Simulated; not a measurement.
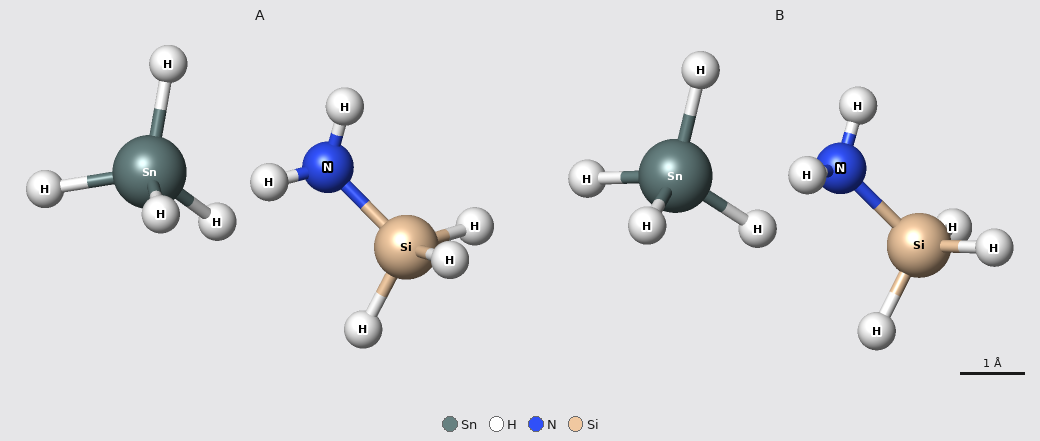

Two geometries of SnSiNH₉, drawn at one scale. One is the start of a relaxation, the other its converged end. Style: ball-and-stick. Shown at a tilt.

Method: RKS PBE/def2-SVP. Settings: no spin polarisation; force threshold 0.03 eV/Å; at most 50 steps.

Which of the two is the end point?

Structure B is the relaxed one. The run was meant to prepare an end point of a later path (reaction) calculation, from a guessed geometry; whether the relaxed structure still is that end point isn't judged here. The largest moves after the best rigid fit, 0.81 Å, are those of H atoms. Largest moves by element: H 0.81 Å, N 0.32 Å, Si 0.16 Å, Sn 0.11 Å. Near-neighbour distances that change, for instance: H–N 1.042 → 1.026 Å, H–Sn 1.739 → 1.725 Å. Among the angles between lasting bonds that change: H–Sn–H 108.8° → 111.1°. Over 15 accepted moves (18 points after the start) the energy falls by 8.60 kJ/mol. The largest force component goes from 0.63 to 0.028 eV/Å. The line search rejected the trial steps at points 4, 8, 15 of the run, counted from 0. The forces were under the threshold at step 14 (counted from 0), but the run went on from there. Cost: 28 s on 2 threads of AMD EPYC 7R43 64-Core Processor (Zen 3), on a shared host, peak memory 0.16 GiB.
